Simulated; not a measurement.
**Cl₂H₅NSi: density, localisation and related maps**

Input

```
crystal:
  periodic: [false, false, false]
  atoms:
    - {symbol: Si, position_ang: [-0.010840, 0.654790, -0.571558]}
    - {symbol: N, position_ang: [0.028875, -0.777803, 0.701806]}
    - {symbol: H, position_ang: [-1.111019, 1.616123, -0.410949]}
    - {symbol: H, position_ang: [1.052716, 0.619995, -1.585362]}
    - {symbol: Cl, position_ang: [-1.291830, -0.736295, -1.745111]}
    - {symbol: H, position_ang: [0.616496, -0.531375, 1.496807]}
    - {symbol: Cl, position_ang: [1.274705, 1.751522, 0.873337]}
    - {symbol: H, position_ang: [0.364325, -1.620393, 0.239547]}
    - {symbol: H, position_ang: [-0.923428, -0.976464, 1.001482]}
basis:
  gaussian: {orbitals: def2-TZVPP}
hamiltonian: {xc: pbe0, dispersion: d4}
output: {orbitals: {seedname: orbitals}}
```

Run with:

```sh
dft run in.yaml --threads 4 --pin off --events-out ev --progress --plain --max-ram 9574MiB
```

The product side of a reaction path; geometry: PBE0-D4/def2-TZVP.

Level of theory: RKS PBE0-D4/def2-TZVPP.

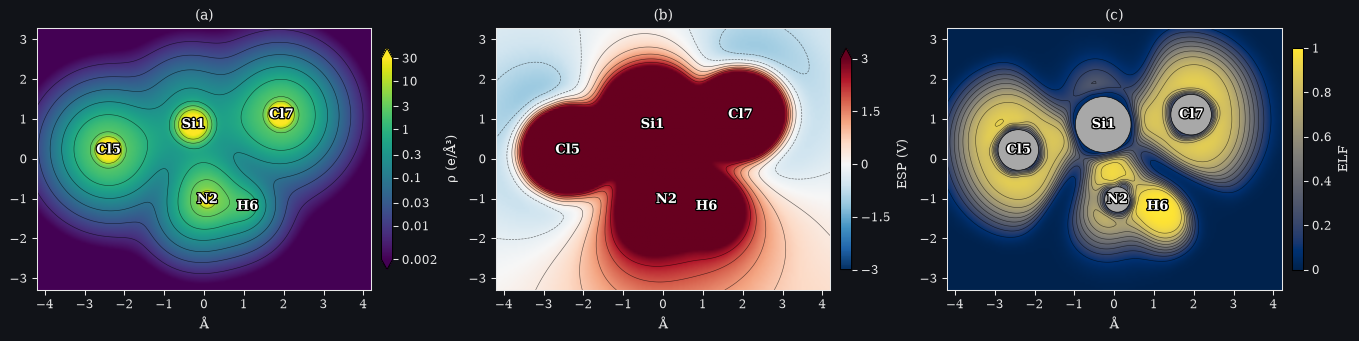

Figure 1. (a) total electron density; (b) molecular electrostatic potential; (c) ELF on the plane of atoms Cl5, Si1 and Cl7. Grey discs cover the atomic cores in the ELF map.

Interpret the plot.

- The section cuts through Si, N, Cl and H sites.
- Si–N (1.92 Å): the density is about 0.78 e/Å³ at the midpoint; the ELF peaks at about 0.95 between the atoms; a shared but strongly polarised pair.
- Si–Cl (2.22 Å): ρ at the midpoint is about 0.68 e/Å³, with its minimum of 0.5 e/Å³ about 0.8 Å from Si; the ELF peaks at about 0.85 between the atoms: a shared but strongly polarised pair.
- N–H (1.02 Å): ρ at the midpoint is about 3 e/Å³; the ELF climbs to about 1 towards the hydrogen, as it does in any bond to H; a covalent bond by its length.
- The ELF also peaks beside Cl5 and Cl7, away from the bonds: lone-pair regions.
- In this plane, outside the dense part of the molecule, the potential is most negative (−1.1 V) near Cl5.

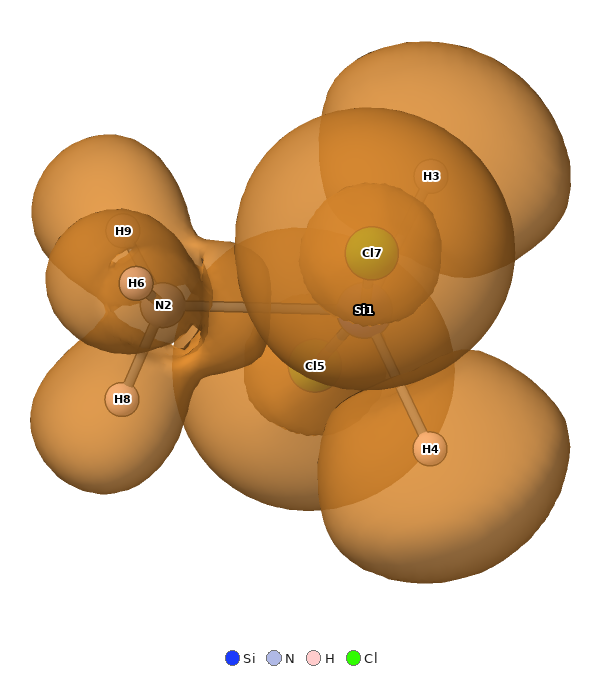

Figure 2. Isosurface of the ELF at 0.75 (orange), seen from one side. Only the valence region is drawn (cores and ρ < 0.01 e/Å³ removed).

Where are the electrons localised?

The surface consists of two regions around hydrogen nuclei, two regions on Cl in which the atom's valence shell and bonds are merged and one joined region spread over several atoms (H, N), in which their bonds and any lone pairs are merged.

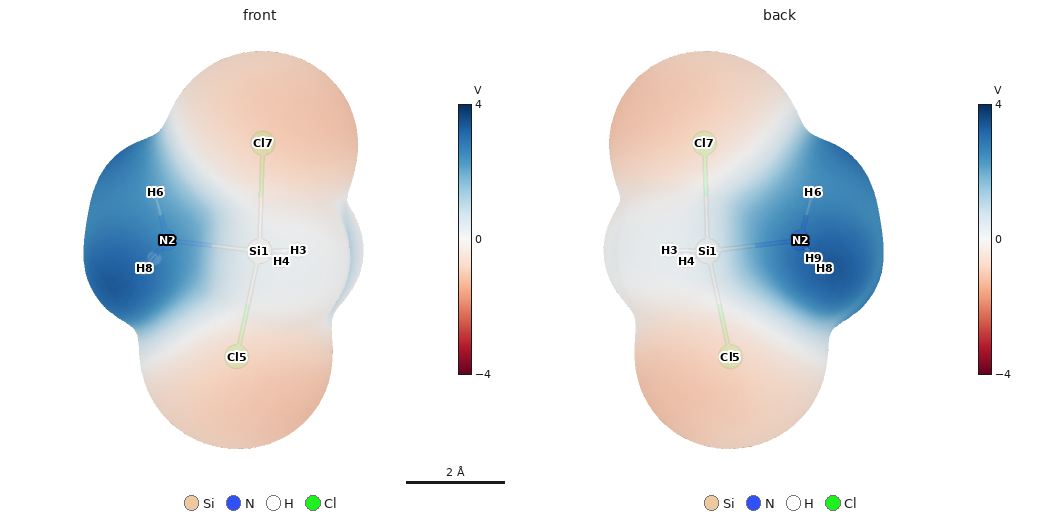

Figure 3. The electrostatic potential painted on the density surface at 0.002 e/bohr³, seen from the front and from behind; the colour scale runs from red (negative) to blue (positive).

Which sites attract a positive test charge, and which a negative one?

A positive charge is drawn to the negative regions and a negative charge to the positive ones. The most negative region (about −1.1 V) lies over Cl5 and Cl7, the most positive (about +3.4 V) over H8 and H9.

Timing: the PBE0-D4/def2-TZVPP run behind this (9 atoms in its input) took 2.6 s of wall time on 4 threads of Arm Neoverse V1. The host was shared with other jobs. The program was a development build.
